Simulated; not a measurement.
# BeTe (model cell, started as NiAs type): phonon inputs changed

Wanted: the effect of changed and faulty phonon settings on BeTe (model cell, started as NiAs type).

Method: DFT PBEsol, scalar-relativistic, plane waves, PAW; PAW set soft_1.

The structure was built from a prototype and need not be the compound's stable phase.

**1. Starting point**

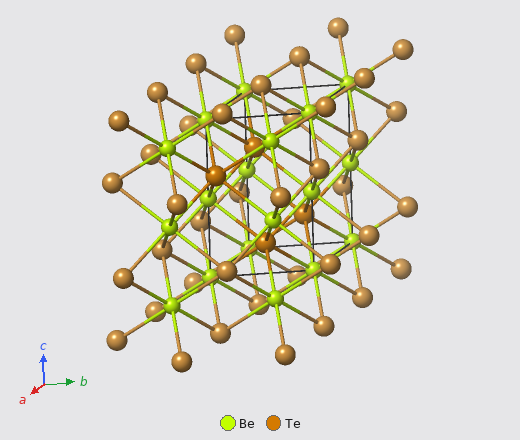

The cell as given, slightly off an axis (beryllium green, tellurium orange). 2×1×1 cells are drawn. Some periodic images of atoms are drawn too.

Structure file:

```cif
data_structure
_symmetry_space_group_name_H-M 'P 1'
_symmetry_Int_Tables_number 1
_cell_length_a 3.8042
_cell_length_b 3.8042
_cell_length_c 5.9706
_cell_angle_alpha 90.000
_cell_angle_beta 90.000
_cell_angle_gamma 120.000
_cell_volume 74.83
loop_
_atom_site_label
_atom_site_type_symbol
_atom_site_fract_x
_atom_site_fract_y
_atom_site_fract_z
_atom_site_occupancy
Be1 Be 0.00000 0.00000 0.00000 1
Be2 Be 0.00000 0.00000 0.50000 1
Te3 Te 0.33333 0.66667 0.25000 1
Te4 Te 0.66667 0.33333 0.75000 1
```

**2. Linear response at the zone centre**

The cell comes from relaxations at this level that are not shown. The zone centre comes first: it holds the modes that light can see, as far as symmetry allows. No field response is asked, since the mesh shows no gap.

The input, input.yaml:

```yaml
crystal:
  lattice:
    - [3.8041549245, 3.0095e-06, 0.0]
    - [-1.9020800686, 3.2944932997, 0.0]
    - [0.0, 0.0, 5.9705706209]
  atoms:
    - { symbol: Be, position: [0.0, 0.0, 0.0] }
    - { symbol: Be, position: [0.0, 0.0, 0.5] }
    - { symbol: Te, position: [0.3333333333, 0.6666666667, 0.25] }
    - { symbol: Te, position: [0.6666666667, 0.3333333333, 0.75] }
kpoints:
  mp_grid: { grid: [12, 12, 8] }
hamiltonian:
  xc: pbesol
  pseudopotentials: { kind: paw, paw: { folder: soft_1 }, xc_functional: pbe }
scf:
  occupations: { method: methfessel_paxton, width: 0.2 }
output:
  eigenvalues: true
phonons:
  method: dfpt
```

The run is started by

```
$ dft run input.yaml --threads 4 --pin off --max-ram 10240MiB --backend cpu --events-out ev --progress --plain --runs-dir out
```

Numbers of over 12 decimals in the logs are rounded to 6 here.

What it wrote:

```text
Engine: dft, aarch64-unknown-linux-gnu
Pseudopotentials: kind: paw
Pseudopotential: Be, paw, valence charge 2, recommended cutoff 420 eV (normal), soft_1/Be.paw
Pseudopotential: Te, paw, valence charge 16, recommended cutoff 420 eV (normal), soft_1/Te.paw
Functional definition: PBEsol
  exchange = pbesol_x
  correlation = pbesol_c
Crystal: 4 atoms, lattice volume = 74.828 Å³
Basis set: ecut = 420 eV, 1459 PW (Γ), exchange–correlation on 54×54×80 points (8 copies of the dense FFT grid, shifted against one another)
Bands: 22, of which v1, the nominal top of the filled ones, is band 18 counted from 1 (17 counted from 0)
Symmetry: 24 space group operations
k-points: 320 of 1152 (irreducible under 2 space group operations, time reversal used)
Non-local potential: Be, projectors of the file, l = 0: 2, l = 1: 2, l = 2: 1
Non-local potential: Te, projectors of the file, l = 0: 2, l = 1: 2, l = 2: 2, l = 3: 1
PAW form: soft (Blöchl's): semilocal exchange-correlation on the pseudo side does not see the compensation charge
PAW frozen core: Be, regenerated for the run's functional, and the local potential with it (the file was generated under x = pbe(κ = 0.804, μ = 0.219515), c = pbe(β = 0.066725))
PAW frozen core: Te, regenerated for the run's functional, and the local potential with it (the file was generated under x = pbe(κ = 0.804, μ = 0.219515), c = pbe(β = 0.066725))
PAW one-centre angular grid: Be, 110 points (default); XC on 64 Gauss nodes
PAW one-centre angular grid: Te, 590 points (default); XC on 64 Gauss nodes
Initial density: superposition of atomic densities (chi_scale 0.1, normalization cell, long waves kept (reshape's long-wave potential 0.00 eV rms))
Initial wavefunctions: pseudopotential atomic-orbital guess
Functional: x = pbesol(κ = 0.804, μ = 0.123457), c = pbesol(β = 0.046)
SCF iter   1: F=—  HF=-13983.629899 eV  |F-HF|=—  |Δ(HF+E_count)|=         —  Δρ=1.83e-2  dr2=2.05e-1  ethr=3.10e-3  ⟨swp⟩=6.4  Hψ=35535  notcnv=0
preconditioner: auto → Kerker (q_TF=auto, 2.415 Å⁻¹)  [metal: Δε(μ)=0.069 eV  Ē_g=8.395 eV  σ=0.200 eV  W_gap=0.27  n_scr=22 (ndim 8)  ℏωp=17.2 eV  f_vac=0.000  D(μ)=0.71/eV (n_scr^D=2)]
SCF iter   2: F=—  HF=-13983.607725 eV  |F-HF|=—  |Δ(HF+E_count)|=   2.22e-2  S|Δr|=    0.00e0  Δρ=1.15e-2  dr2=9.05e-2  ethr=5.70e-4  ⟨swp⟩=1.0  Hψ=9600  notcnv=0
SCF iter   3: F=—  HF=-13983.591312 eV  |F-HF|=—  |Δ(HF+E_count)|=   1.64e-2  S|Δr|=    0.00e0  Δρ=1.86e-3  dr2=4.40e-3  ethr=2.51e-4  ⟨swp⟩=2.0  Hψ=8156  notcnv=0
SCF iter   4: F=—  HF=-13983.591107 eV  |F-HF|=—  |Δ(HF+E_count)|=   2.06e-4  S|Δr|=    0.00e0  Δρ=4.86e-4  dr2=2.09e-4  ethr=1.22e-5  ⟨swp⟩=2.1  Hψ=9532  notcnv=0
SCF iter   5: F=—  HF=-13983.591156 eV  |F-HF|=—  |Δ(HF+E_count)|=   4.93e-5  S|Δr|=    0.00e0  Δρ=1.10e-4  dr2=8.81e-6  ethr=5.80e-7  ⟨swp⟩=2.9  Hψ=13093  notcnv=0
SCF iter   6: F=—  HF=-13983.591155 eV  |F-HF|=—  |Δ(HF+E_count)|=   9.62e-7  S|Δr|=    0.00e0  Δρ=2.96e-5  dr2=6.93e-7  ethr=2.45e-8  ⟨swp⟩=2.0  Hψ=12789  notcnv=0
SCF iter   7: F=—  HF=-13983.591155 eV  |F-HF|=—  |Δ(HF+E_count)|=   5.11e-8  S|Δr|=    0.00e0  Δρ=7.75e-6  dr2=3.73e-8  ethr=1.93e-9  ⟨swp⟩=2.0  Hψ=12826  notcnv=0
SCF iter   8: F=—  HF=-13983.591155 eV  |F-HF|=—  |Δ(HF+E_count)|=   3.58e-9  S|Δr|=    0.00e0  Δρ=1.05e-6  dr2=1.00e-9  ethr=1.04e-10  ⟨swp⟩=2.5  Hψ=9595  notcnv=0
SCF iter   9: F=—  HF=-13983.591155 eV  |F-HF|=—  |Δ(HF+E_count)|=  7.28e-11  S|Δr|=    0.00e0  Δρ=2.18e-7  dr2=4.71e-11  ethr=2.79e-12  ⟨swp⟩=2.0  Hψ=9221  notcnv=0
SCF iter  10: F=-13983.591155 eV  HF=-13983.591155 eV  |F-HF|=1.82e-12  |Δ(HF+E_count)|=  5.46e-12  S|Δr|=    0.00e0  Δρ=3.50e-8  dr2=1.17e-12  ethr=1.00e-12  ⟨swp⟩=6.1  Hψ=31274  notcnv=0
SCF 1 converged in 10 iterations: F = -13983.591155 eV  dr2 = 1.17e-12
  greatest PAW one-centre occupation: 0.998 electrons in one spin orbital (limit 2), on the Te atom at site 3 (counted from 0), in its partial waves of l = 2
DFPT response loops at Γ: preconditioner auto → Kerker (q_TF=auto, 2.415 Å⁻¹) (partly filled bands, converged f_vac=0.000); β = 1.00, the filter's whole step (`scf.mixing.beta` (0.50) is not read by the response loops under this deck's `scf.mixing.preconditioner`; to damp them name `kerker` or `kerker_dos`, under which they read `scf.mixing.beta`, and type it under 1.00, their step now; both keys bind the ground state too); Broyden in place of MSR1
SCF converged after 10 iterations
Stability not checked: this state was not tested for a lower state beside it, because cold or Methfessel-Paxton smearing, or corrected tetrahedra, fill the levels in a way that the test cannot read (fill_not_monotonic; see scf.lower_state_search)
Free energy (F): -13983.591155 eV
Harris-Foulkes:  -13983.591155 eV  (|F-HF|=1.82e-12)
Internal energy: -13983.591475 eV  (E = F + TS)
E sigma→0 (E₀):  -13983.591235 eV
Entropy (-TS):   0.000321 eV (0.080 meV/atom)
Fermi energy:    10.300868 eV
--- Per-component energies (eV) ---
  E_band       = -450.370141
  E_kinetic    = 384.539475
  E_local      = -3078.729035  (includes V_loc(G=0)·N_el)
  E_nonlocal   = 145.547057
  E_hartree    = 1571.751634
  E_xc         = -282.689724
  E_vxc        = -244.493641  (∫ρ·V_xc dr)
  E_paw        = -9303.163344  (= ΣΔE_a)
  E_vpaw       = -800.737446  (= ΣTr[D̂ρ^β])
  E_aug_tail   = 0.000163  (compensation charges beyond the density's cutoff)
  E_ewald      = -3421.616387
  E_core_change = 0.768685  (= ΣΔE_core)
  E_smearing   = 0.000321  (= −TS)
  E_closure    = 0.000000  (closes the sum)
  Σ components = -13983.591155   (vs F -13983.591155, Δ=0.00e0)
--- Band table (eV; the first three rows and the last of 320) ---
  k-point 0: bands = [... 14 lower, 9.5205, 9.7648, 9.7648, 10.6962, 12.5532, 12.8174, 13.9520, 13.9520]
  k-point 1: bands = [... 14 lower, 9.5411, 9.7705, 9.7705, 10.1788, 12.5844, 12.9392, 13.8721, 13.8721]
  k-point 2: bands = [... 14 lower, 9.5966, 9.5966, 9.7796, 9.7796, 12.6723, 13.0514, 13.7140, 13.7140]
  k-point 319: bands = [... 14 lower, 5.7272, 5.7272, 9.3105, 9.3105, 12.8707, 12.8707, 13.5343, 13.5343]
--- Phonons (Γ-DFPT): 4 representative perturbations + reference, on 320 of 1152 k-points (Σ response iterations 13) ---
  k mesh reduced under 2 symmetry operations, with k and −k counted as one. Each operation leaves every solved perturbation unchanged. A smaller set is not used because it would not reduce the number of displacements times k-points to solve
  ASR residual: 6.305e-5 → 0.000e0 eV/Å²; symmetrization residual: 6.760e-5 eV/Å²
  ASR residual per site (eV/Å²): 6.31e-5 6.31e-5 1.76e-5 1.76e-5
  Γ frequencies (cm⁻¹): -177.71 0.00 0.00 0.00 82.80 82.80 105.29 105.29 148.76 230.36 230.36 379.37
  non-analytic LO–TO correction: not included (Born effective charges unavailable; polar crystals: no LO–TO splitting at Γ)
```

The job ended after 65 s (4 threads of Arm Neoverse V1, shared host; peak memory 1.8 GiB; 4.1 min of CPU time).

In the SCF lines HF is the Harris–Foulkes energy and dr2 the Hartree energy of the density residual, in eV; the loop may stop once dr2 is under the threshold and the program's other checks hold. Hψ counts applications of the Hamiltonian.

This step gave:

| Property | Result |
| --- | --- |
| volume per atom | 18.71 Å³ |
| gap on the k-mesh | 0 eV |
| sum-rule residual before enforcement | 6.31e-5 eV/Å² |
| point group | 6/mmm |
| highest optical mode at the zone centre (no LO-TO term) | 379.4 cm⁻¹ |
| lowest optical zone-centre mode | -177.7 cm⁻¹ |

Patterns of degenerate modes are one choice out of their space. Modes at Γ, with each element's share of the kinetic energy (negative means imaginary):

```csv
mode,frequency (cm⁻¹),symmetry,Be %,Te %
1,-177.7,A2u,93,7
2,0.0,acoustic,7,93
3,0.0,acoustic,7,93
4,0.0,acoustic,7,93
5,82.8,E2u,100,0
6,82.8,E2u,100,0
7,105.3,E2g,0,100
8,105.3,E2g,0,100
9,148.8,B1g,0,100
10,230.4,E1u,93,7
11,230.4,E1u,93,7
12,379.4,B2u,100,0
```

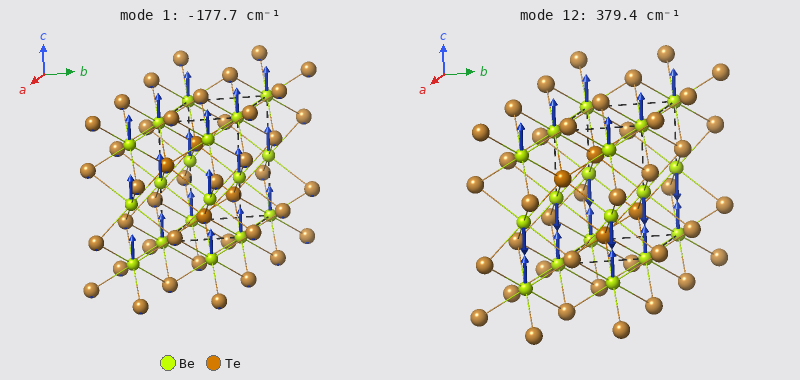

Displacement patterns of modes 1 and 12 at Γ; arrows are exaggerated. 2×1×1 cells are drawn. Some periodic images of atoms are drawn too.

Before it was imposed, the acoustic sum rule was missed by 6.3e-5 eV/Å². Small misses are needed for a sound result but don't prove that mesh and cutoff are converged. The lowest optical mode is imaginary, 177.7i cm⁻¹, so the energy falls along it.

**3. Response at finite wavevector**

Stability and thermal properties need the whole zone. Linear response on a 3×3×2 q mesh gives force constants as far as a supercell of that size would.

Edit input.yaml of step 2 so:

```diff
@@ -21 +21,9 @@
   method: dfpt
+  qmesh: [3, 3, 2]
+  temperatures: { t_max: 1000, t_step: 50 }
+  qpath:
+    path:
+      - [[0.0, 0.0, 0.0], [0.5, 0.0, 0.0], [0.33333333, 0.33333333, 0.0], [0.0, 0.0, 0.0], [0.0, 0.0, 0.5], [0.5, 0.0, 0.5], [0.33333333, 0.33333333, 0.5], [0.0, 0.0, 0.5]]
+      - [[0.5, 0.0, 0.5], [0.5, 0.0, 0.0]]
+      - [[0.33333333, 0.33333333, 0.5], [0.33333333, 0.33333333, 0.0]]
+    npoints: 10
```

What it wrote:

```text
Warning: phonons: the dynamical matrix that this run interpolates holds no multipole term above the dipole-dipole one, and a site of this crystal is no centre of inversion, so its interpolated transverse optical and acoustic branches and sound speeds can stay off near Gamma, and the density of states and the thermodynamics with them. What a run solves at a wave vector of phonons.qpoints, Gamma apart, where the deck admits one, is free of this, and under fd what a larger phonons.supercell samples
[...]
Crystal: 4 atoms, lattice volume = 74.828 Å³
Basis set: ecut = 420 eV, 1459 PW (Γ), exchange–correlation on 54×54×80 points (8 copies of the dense FFT grid, shifted against one another)
Bands: 22, of which v1, the nominal top of the filled ones, is band 18 counted from 1 (17 counted from 0)
Symmetry: 24 space group operations
k-points: 95 of 1152
[...]
SCF iter   1: F=—  HF=-13983.629947 eV  |F-HF|=—  |Δ(HF+E_count)|=         —  Δρ=1.83e-2  dr2=2.05e-1  ethr=3.10e-3  ⟨swp⟩=6.4  Hψ=10515  notcnv=0
[...]
SCF iter  10: F=-13983.591155 eV  HF=-13983.591155 eV  |F-HF|=3.64e-12  |Δ(HF+E_count)|=  1.09e-11  S|Δr|=    0.00e0  Δρ=3.27e-8  dr2=1.10e-12  ethr=1.00e-12  ⟨swp⟩=6.1  Hψ=9177  notcnv=0
SCF 1 converged in 10 iterations: F = -13983.591155 eV  dr2 = 1.10e-12
[...]
iter 1 solved again at ethr=2.86e-7 eV; its pass at ethr=3.10e-3 eV (dr2=1.03e-4 eV) is discarded
SCF iter   1: F=—  HF=-13983.591157 eV  |F-HF|=—  |Δ(HF+E_count)|=         —  Δρ=1.37e-6  dr2=7.20e-10  ethr=2.86e-7  ⟨swp⟩=3.1  Hψ=16141  notcnv=0
eigensolver tolerance schedule: the retry pair's looser diagonalisation over-reported the residual by 142860.59 of it (diagonalisation noise at an unbounded share of the residual, at the tolerance the schedule requests for it); recorded, not acted on — ethr = c·dr2/N_el stays at c = 1.0e-1
[...]
SCF iter   2: F=—  HF=-13983.591155 eV  |F-HF|=—  |Δ(HF+E_count)|=   1.75e-6  S|Δr|=    0.00e0  Δρ=6.70e-7  dr2=1.47e-10  ethr=2.00e-12  ⟨swp⟩=4.0  Hψ=6127  notcnv=0
[...]
SCF iter   5: F=-13983.591155 eV  HF=-13983.591155 eV  |F-HF|=3.64e-12  |Δ(HF+E_count)|=  2.00e-11  S|Δr|=    0.00e0  Δρ=1.44e-7  dr2=8.09e-12  ethr=1.00e-12  ⟨swp⟩=2.4  Hψ=4691  notcnv=0
SCF 2 converged in 5 iterations: F = -13983.591155 eV  dr2 = 8.09e-12
phonons: the bands overlap, so this run is a metal and interpolates without the dipole-dipole term. If the crystal is really an insulator or semiconductor, its LO-TO splitting is missing
NSCF: frozen V_eff on 95 k-points
[...]
DFPT response loops at q = (0, 0, 0) (fractional): preconditioner auto → Kerker (q_TF=auto, 2.415 Å⁻¹) (partly filled bands, converged f_vac=0.000); β = 1.00, the filter's whole step (`scf.mixing.beta` (0.50) is not read by the response loops under this deck's `scf.mixing.preconditioner`; to damp them name `kerker` or `kerker_dos`, under which they read `scf.mixing.beta`, and type it under 1.00, their step now; both keys bind the ground state too); Broyden in place of MSR1
[...]
SCF converged after 10 iterations
[...]
Free energy (F): -13983.591155 eV
[...]
Internal energy: -13983.591475 eV  (E = F + TS)
E sigma→0 (E₀):  -13983.591235 eV
Entropy (-TS):   0.000321 eV (0.080 meV/atom)
Fermi energy:    10.300868 eV
[...]
--- Band table (eV; the first three rows and the last of 95) ---
  k-point 0: bands = [... 14 lower, 9.5205, 9.7648, 9.7648, 10.6962, 12.5532, 12.8174, 13.9520, 13.9520]
  k-point 1: bands = [... 14 lower, 9.5411, 9.7705, 9.7705, 10.1788, 12.5844, 12.9392, 13.8721, 13.8721]
  k-point 2: bands = [... 14 lower, 9.5966, 9.5966, 9.7796, 9.7796, 12.6723, 13.0514, 13.7140, 13.7140]
  k-point 94: bands = [... 14 lower, 4.6991, 4.6991, 9.9402, 9.9402, 12.4950, 12.4950, 12.9194, 12.9194]
--- Phonons (Γ-DFPT): 4 representative perturbations + reference (Σ response iterations 13) ---
  ASR residual: 6.522e-5 → 0.000e0 eV/Å²; symmetrization residual: 5.862e-7 eV/Å²
  ASR residual per site (eV/Å²): 6.52e-5 6.52e-5 2.63e-5 2.63e-5
[...]
--- Phonons (arbitrary-q DFPT): 6 irreducible q on the 3×3×2 mesh ---
  q = [0.0000, 0.0000, 0.0000] (star 1, of the zone-centre solve; hermiticity 1.23e-7, symmetrization 5.16e-8): -177.71 -0.00 -0.00 0.00 82.80 82.80 105.29 105.29 148.76 230.36 230.36 379.37
  q = [0.0000, 0.0000, -0.5000] (star 1, 4 solved perturbations in 1176 linear systems a pass and spin channel, the states on 580 of 1152 k-point pairs; hermiticity 5.59e-8, symmetrization 3.01e-8): 38.04 38.04 38.04 38.04 107.97 107.97 223.58 223.58 223.58 223.58 314.22 314.22
[...]
sum rule: each row above includes the acoustic sum rule's correction from the zone centre's row sums; it moved no ω² by more than (1.40 cm⁻¹)²
  mesh force constants: q→R imaginary residual 0.00e0; ASR residual 6.522e-5 → 0.000e0 eV/Å²; symmetrization residual 7.105e-15 eV/Å²
  interpolated dispersion: 93 rows × 12 modes
  density of states and harmonic sums: on the 21×21×12 q-mesh, interpolated from the force constants of a 3×3×2 supercell (no non-analytic term)
  largest difference from the sums on the solved wave vectors: F 2.04e-2 eV, S 3.75e-5 and C_V 1.71e-5 eV/K
  zero-point energy: 0.106542 eV/cell   skipped modes (ω ≤ 0): 393, of them read as no rigid motion or as one in doubt: 390 (1.198e0 modes/cell left out, lowest -177.71 cm⁻¹)   left out of the sums: 9.99e-2 of the cell's modes: C_V's classical limit lies that fraction below 3 k_B per atom; for a crystal, a wire or a layer, F and S can be off by more, and a phonons.interpolated_qmesh denser along its periods is the remedy for the sampling
```

It took 12 min on 4 threads; peak memory 4.4 GiB; 48 min of CPU time.

Numbers from this step:

- sum-rule residual before enforcement: 6.52e-5 eV/Å²
- lowest frequency on the path: -177.7 cm⁻¹
- highest frequency on the path or at a solved wavevector: 400 cm⁻¹
- lowest mode on the q mesh (acoustic modes at Γ apart): -177.7 cm⁻¹

Frequencies (cm⁻¹) solved at each irreducible wavevector; negative means imaginary. Frequencies by wavevector, by row:

```
q in reciprocal lattice units  star  mode 1  mode 2  mode 3  mode 4  mode 10  mode 11  mode 12
                        0 0 0     1  -177.7       0       0       0    230.4    230.4    379.4
                     0 0 -0.5     1      38      38      38      38    223.6    314.2    314.2
                   0 0.3333 0     6  -138.4    51.6    55.4      72    213.5      220      378
                0 0.3333 -0.5     6      62      62    83.3    83.3    207.9    281.1    281.1
              0.3333 0.3333 0     2  -115.5   -71.5    94.6    94.6    229.5    254.1    254.1
           0.3333 0.3333 -0.5     2   -58.2   -58.2    60.5    60.5    196.9    331.2    331.2
```

Symmetry leaves 6 wavevectors to solve. The lowest mode among them, the acoustic zeros apart, lies at Γ and is imaginary, 177.7i cm⁻¹, so the energy falls along it.

(Continued in part 2 of 3.)

[Logs are printed without paths, hosts, clocks, repeated set-up lines and the standing remarks that a program may print on its own settings, such as how far it seeks lower states.]

[Hosts, paths, dates, database ids (printed as entryN), source tags and the programs' standing remarks are cut or masked in the printed files.]
